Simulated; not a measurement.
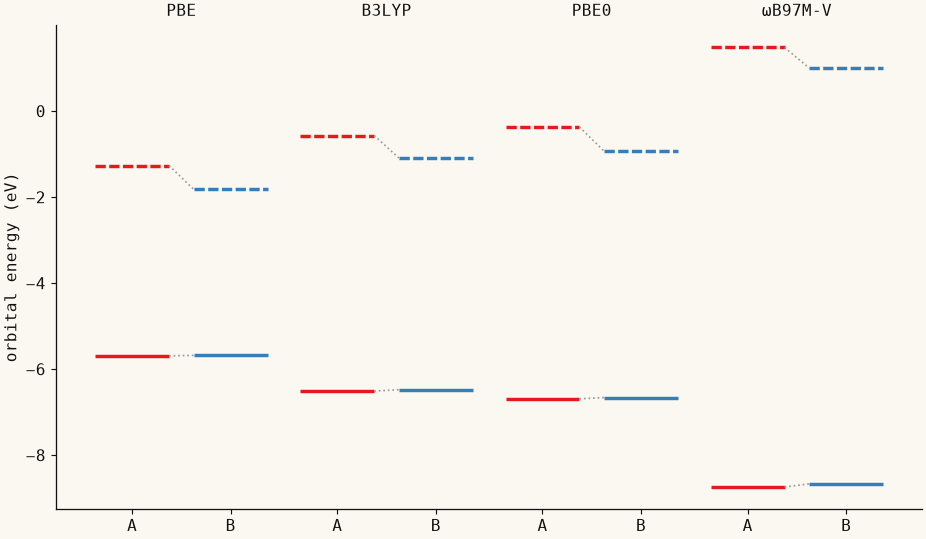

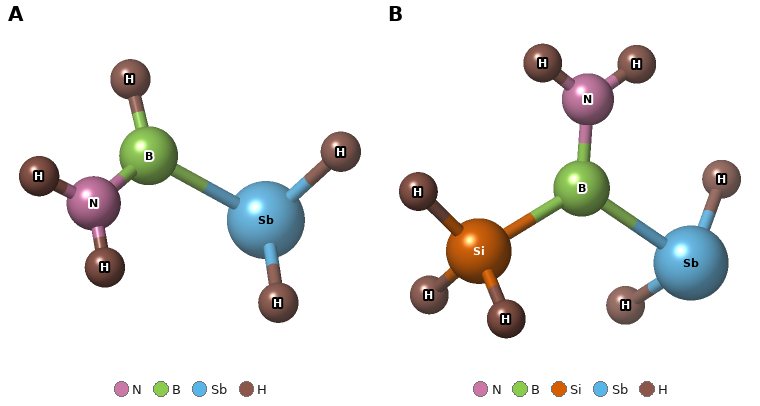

One change: A, BSbNH₅ (SMILES N[BH][SbH2]), becomes B, BSiSbNH₇ (SMILES N[B]([SiH3])[SbH2]). H on B is replaced by SiH₃. HOMO (solid) and LUMO (dashed) computed in def2-TZVPP at PBE0-D4/def2-TZVP geometries, both minima by their frequencies, gas phase. Empty levels above zero depend strongly on the basis.

What does the change do to HOMO and LUMO?

PBE: the HOMO hardly moves, the LUMO falls by 0.55 eV, and the separation goes from 4.42 to 3.86 eV. B3LYP: the HOMO rises by 0.03 eV, the LUMO falls by 0.52 eV, and the separation goes from 5.94 to 5.39 eV. PBE0: the HOMO rises by 0.03 eV, the LUMO falls by 0.56 eV, and the separation goes from 6.32 to 5.73 eV. ωB97M-V: the HOMO rises by 0.07 eV, the LUMO falls by 0.48 eV, and the separation goes from 10.22 to 9.67 eV.

Do the functionals agree on the effect?

They agree on the direction for both levels; the HOMO shift lies between 0.01 and 0.07 eV and the LUMO shift between −0.56 and −0.48 eV, while the separations themselves differ by up to 5.8 eV between functionals.

Caveats: core potentials past krypton; spin-orbit coupling is left out, and with Sb it can shift these values.
